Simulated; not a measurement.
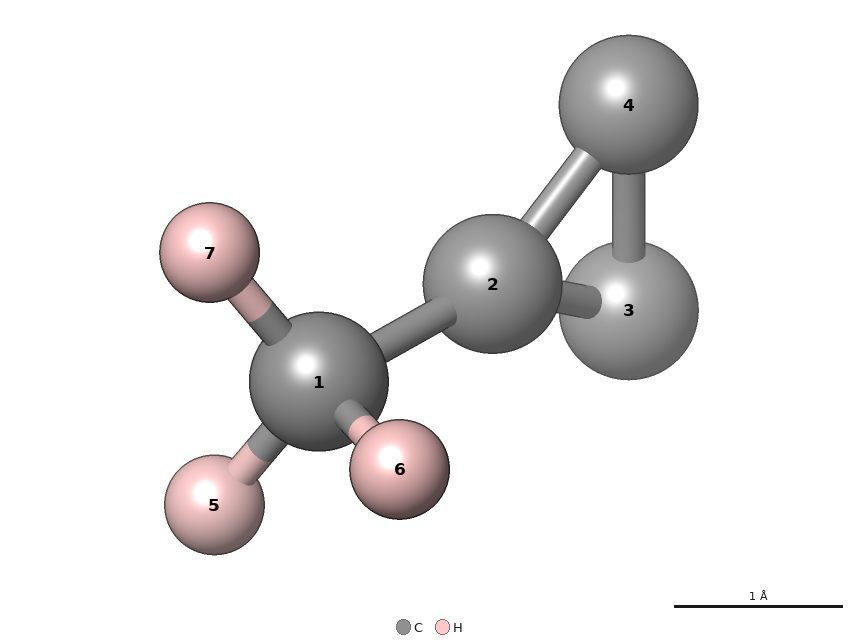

Orthographic view. Atoms fade into the background with distance from the viewer. The species has charge −1 and is a spin singlet. Computed geometry: PBE0-D4/def2-TZVPD optimisation. No frequency run is at hand to confirm it as a minimum.

Give the geometry as a Z-matrix, atoms in numerical order, with these reference atoms: 2 to 1; 3 to 2, 1; 4 to 2, 3, 1; 5 to 1, 2, 3; 6 to 1, 5, 2; 7 to 1, 6, 5.

```
C  
C    1   1.476
C    2   1.368   1   147.5
C    2   1.368   3    65.1   1   179.9
H    1   1.099   2   112.2   3   -27.4
H    1   1.097   5   107.1   2  -120.0
H    1   1.098   6   107.0   5   116.6
```

The PBE0-D4/def2-TZVPD relaxation behind this (7 atoms in its input) took 16 s of wall time on 2 threads of Arm Neoverse V2. The host was shared, so the time is rough. The program was a development build.
